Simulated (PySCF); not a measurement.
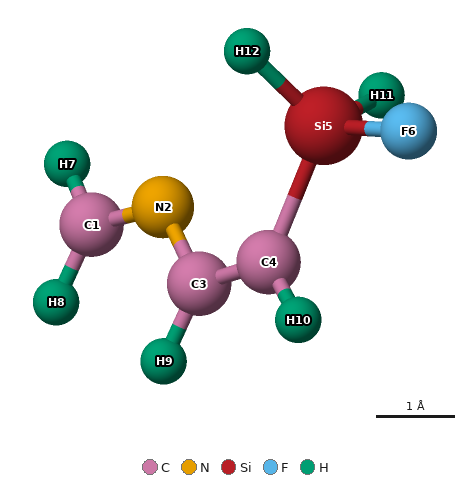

*The input geometry (ball-and-stick view, seen at a tilt; atoms are numbered from 1 in the order of the input).*

Bond lengths as drawn: C–C 1.28 Å, C–H 1.05 to 1.11 Å, C–N 1.29 to 1.38 Å, C–Si 1.91 Å, F–Si 1.63 Å and H–Si 1.44 to 1.47 Å.

Geometry relaxation, with input and output: C3H6FNSi

System: C3H6FNSi.
Method: PBE0-D3(BJ)/def2-SVP geometry optimisation, gas phase (PySCF 2.14.0).

Input file:
```
{"job": {"xc": "PBE0", "basis": "def2-SVP", "d3": "d3bj", "grid": 1, "shake": 0.01, "kind": "geom"}, "charge": 0, "multiplicity": 1}
C      2.207520    -0.932030    -0.359000
N      0.984210    -0.568040    -0.173720
C      0.621230     0.765750    -0.115470
C     -0.604080     1.081720     0.101950
Si    -1.926290    -0.279630     0.301540
F     -3.320450     0.522820     0.539620
H      2.431910    -1.960910    -0.407630
H      3.032490    -0.196270    -0.493290
H      1.425550     1.523640    -0.213210
H     -0.926920     2.117550     0.168510
H     -2.148120    -1.050400    -0.891040
H     -1.737370    -1.052470     1.532700
```

The first line tells a small driver script what to run in PySCF; the rest is the geometry in Å.

Run on 1 CPU thread, shared host.

Run as:
```bash
OMP_NUM_THREADS=1 python <driver script> task.json out
```

Log:
```
step   0  E = -561.30481576  max force = 0.084393
step   1  E = -561.31372205  max force = 0.013130
step   2  E = -561.31390906  max force = 0.003191
step   3  E = -561.31382155  max force = 0.007211
step   4  E = -561.31396737  max force = 0.000790
step   5  E = -561.31396379  max force = 0.000904
step   6  E = -561.31397341  max force = 0.000221
optimisation converged
```

Trajectory as extended XYZ (Å, eV, eV/Å), 7 frames, from step=0 to step=6:
```
12
Properties=species:S:1:pos:R:3:forces:R:3 step=0 energy=-15273.88202
C     2.2075   -0.9320   -0.3590   -1.5842   2.4087   0.1547
N     0.9842   -0.5680   -0.1737    1.1024  -1.1192  -0.2257
C     0.6212    0.7658   -0.1155    4.0980  -0.3153  -0.4545
C    -0.6041    1.0817    0.1019   -4.3397   0.1534   0.6080
Si   -1.9263   -0.2796    0.3015    0.5802   1.2632   0.5108
F    -3.3205    0.5228    0.5396   -0.3137   0.2401   0.0296
H     2.4319   -1.9609   -0.4076    0.3961  -1.6080  -0.0373
H     3.0325   -0.1963   -0.4933   -0.1532  -0.1754   0.0576
H     1.4256    1.5236   -0.2132   -0.0674  -0.0900  -0.0774
H    -0.9269    2.1176    0.1685    0.0385   0.3092   0.0054
H    -2.1481   -1.0504   -0.8910    0.0412  -0.6785  -0.8092
H    -1.7374   -1.0525    1.5327    0.2018  -0.3882   0.2381
12
Properties=species:S:1:pos:R:3:forces:R:3 step=1 energy=-15274.12437
C     2.1079   -0.9390   -0.3777    0.0107  -0.3143  -0.0178
N     0.9200   -0.5463   -0.1592    0.1120  -0.0114  -0.0432
C     0.6364    0.8149   -0.1045   -0.6752   0.1140   0.1944
C    -0.6499    1.1560    0.1262    0.4555  -0.3048  -0.1141
Si   -1.8590   -0.2618    0.3239   -0.0358   0.1940  -0.0186
F    -3.3124    0.4520    0.5616   -0.0182  -0.0635   0.0209
H     2.3207   -2.0210   -0.4224   -0.0426   0.2072   0.0175
H     2.9579   -0.2500   -0.5329    0.0033   0.0624   0.0057
H     1.4491    1.5426   -0.2334    0.1326   0.0728  -0.0494
H    -0.9509    2.2039    0.1851    0.0116   0.0936   0.0008
H    -1.9954   -1.0893   -0.9023    0.0265  -0.0232  -0.0301
H    -1.5852   -1.0903    1.5256    0.0196  -0.0269   0.0339
12
Properties=species:S:1:pos:R:3:forces:R:3 step=2 energy=-15274.12946
C     2.1209   -0.9374   -0.3831   -0.0001   0.0379   0.0246
N     0.9289   -0.5582   -0.1645   -0.0642  -0.0542   0.0199
C     0.6259    0.7999   -0.0982   -0.0073   0.1222  -0.0149
C    -0.6522    1.1487    0.1258    0.0921  -0.1641  -0.0246
Si   -1.8726   -0.2548    0.3258   -0.0690   0.0560   0.0093
F    -3.3298    0.4499    0.5668    0.0200  -0.0414   0.0016
H     2.3540   -2.0095   -0.4309   -0.0440   0.0218  -0.0030
H     2.9588   -0.2294   -0.5266    0.0079   0.0193  -0.0075
H     1.4417    1.5301   -0.2343    0.0185   0.0076  -0.0025
H    -0.9403    2.2031    0.1812    0.0292  -0.0031   0.0028
H    -2.0011   -1.0860   -0.9009    0.0093   0.0005  -0.0042
H    -1.5950   -1.0847    1.5289    0.0076  -0.0024  -0.0013
12
Properties=species:S:1:pos:R:3:forces:R:3 step=3 energy=-15274.12708
C     2.1035   -0.9327   -0.3761    0.0347   0.0825   0.0014
N     0.9159   -0.5405   -0.1613    0.1122  -0.0054  -0.0187
C     0.6307    0.8219   -0.1006    0.1437  -0.1370  -0.0559
C    -0.6479    1.1451    0.1227   -0.2547   0.3708   0.0559
Si   -1.8620   -0.2618    0.3223    0.0373  -0.1034   0.0205
F    -3.3300    0.4133    0.5760    0.0451   0.0019  -0.0156
H     2.3119   -2.0057   -0.4218    0.0560  -0.1054  -0.0116
H     2.9508   -0.2341   -0.5204   -0.0229  -0.0319   0.0009
H     1.4493    1.5532   -0.2431   -0.0969  -0.0837   0.0323
H    -0.9409    2.1992    0.1820   -0.0201  -0.0299  -0.0024
H    -1.9774   -1.0900   -0.9092   -0.0175   0.0221   0.0096
H    -1.5647   -1.0962    1.5194   -0.0169   0.0192  -0.0164
12
Properties=species:S:1:pos:R:3:forces:R:3 step=4 energy=-15274.13104
C     2.1158   -0.9304   -0.3762   -0.0068  -0.0155  -0.0131
N     0.9236   -0.5509   -0.1620   -0.0180   0.0199  -0.0100
C     0.6243    0.8088   -0.1029    0.0406   0.0235   0.0120
C    -0.6534    1.1487    0.1234   -0.0294  -0.0009   0.0034
Si   -1.8668   -0.2604    0.3235   -0.0127  -0.0078   0.0133
F    -3.3301    0.4242    0.5768    0.0090  -0.0092  -0.0024
H     2.3367   -2.0038   -0.4238    0.0274  -0.0068   0.0038
H     2.9561   -0.2252   -0.5232   -0.0083  -0.0001   0.0054
H     1.4409    1.5384   -0.2408   -0.0064  -0.0027   0.0000
H    -0.9427    2.2027    0.1831    0.0057  -0.0052  -0.0090
H    -1.9909   -1.0856   -0.9080    0.0004   0.0037  -0.0024
H    -1.5742   -1.0949    1.5200   -0.0016   0.0012  -0.0012
12
Properties=species:S:1:pos:R:3:forces:R:3 step=5 energy=-15274.13095
C     2.1154   -0.9292   -0.3797    0.0230   0.0465   0.0123
N     0.9228   -0.5494   -0.1660    0.0118  -0.0451   0.0099
C     0.6244    0.8104   -0.1013   -0.0348  -0.0078  -0.0068
C    -0.6552    1.1474    0.1239    0.0158  -0.0137  -0.0026
Si   -1.8670   -0.2639    0.3249   -0.0009   0.0060  -0.0097
F    -3.3309    0.4200    0.5749    0.0006  -0.0055   0.0031
H     2.3499   -2.0005   -0.4269   -0.0433   0.0069  -0.0020
H     2.9520   -0.2189   -0.5205    0.0144   0.0040  -0.0063
H     1.4397    1.5410   -0.2369    0.0071   0.0048  -0.0030
H    -0.9463    2.2006    0.1814    0.0011   0.0064   0.0051
H    -1.9894   -1.0894   -0.9064    0.0011  -0.0014  -0.0022
H    -1.5760   -1.0964    1.5227    0.0041  -0.0012   0.0022
12
Properties=species:S:1:pos:R:3:forces:R:3 step=6 energy=-15274.13121
C     2.1164   -0.9269   -0.3794    0.0070   0.0057   0.0114
N     0.9235   -0.5486   -0.1658    0.0025  -0.0053   0.0094
C     0.6235    0.8109   -0.1013   -0.0085   0.0003  -0.0084
C    -0.6558    1.1473    0.1239   -0.0004  -0.0060   0.0000
Si   -1.8663   -0.2649    0.3246   -0.0019   0.0009  -0.0067
F    -3.3311    0.4166    0.5755    0.0001  -0.0038   0.0023
H     2.3445   -1.9993   -0.4258   -0.0058   0.0036  -0.0066
H     2.9548   -0.2187   -0.5210    0.0011   0.0027  -0.0031
H     1.4386    1.5420   -0.2373    0.0011   0.0023  -0.0016
H    -0.9472    2.2005    0.1817    0.0010   0.0018   0.0038
H    -1.9879   -1.0899   -0.9072    0.0006  -0.0009  -0.0012
H    -1.5738   -1.0975    1.5221    0.0031  -0.0012   0.0008
```

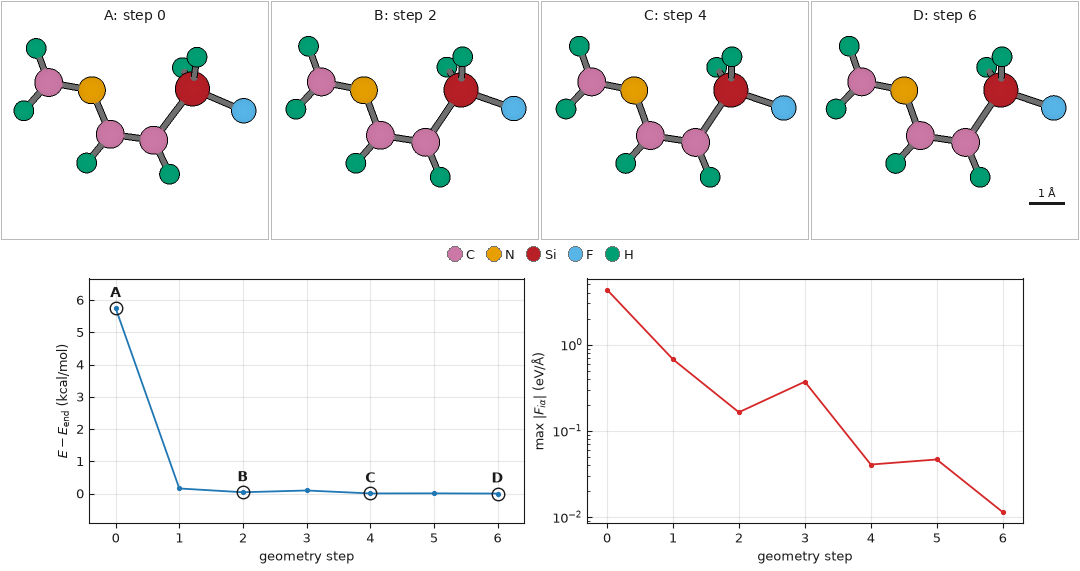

*Frames of the relaxation (ball-and-stick view, seen at a tilt) above the curves, on which the letters mark them (steps are counted from 0).*

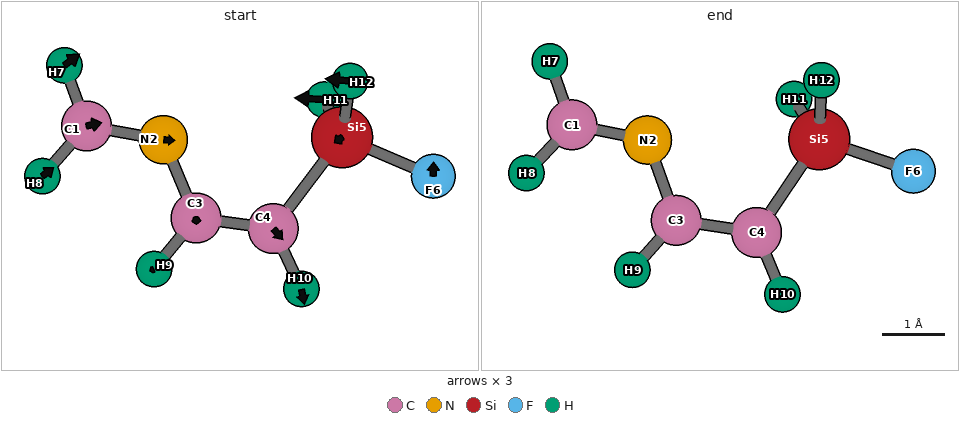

*Before (left) and after (right) the relaxation, at one scale (ball-and-stick view, seen at a tilt). The black arrows give the displacements, magnified 3 times.*

After 6 geometry steps the energy has fallen by 5.75 kcal/mol. Largest force component: 4.3 eV/Å at the start, 0.011 eV/Å at the end. H11 moves most after the best rigid fit: 0.17 Å. Largest moves by element: H 0.17 Å, C 0.09 Å, F 0.08 Å, N 0.07 Å, Si 0.06 Å. Among the contacts that change: C3–C4 1.284 → 1.342 Å, Si5–H11 1.437 → 1.488 Å, C1–H7 1.054 → 1.097 Å, C4–Si5 1.908 → 1.871 Å. Among the angles that change: Si5–C4–H10 117.9° → 123.3°, H11–Si5–H12 115.7° → 111.9°, C3–C4–Si5 120.2° → 116.5°. (Atoms are counted from 1 in the order of the input.)

Key numbers:

```json
{"quantity": "outcome", "value": "converged"}
{"quantity": "total energy", "value": "−561.313973 hartree"}
{"quantity": "dipole moment", "value": "3.82 D"}
{"quantity": "point group", "value": "Cs"}
{"quantity": "wall time", "value": "38 s"}
{"quantity": "peak memory", "value": "0.48 GiB"}
```

Hardware: one thread of Arm Neoverse V1. The machine was shared with other jobs.
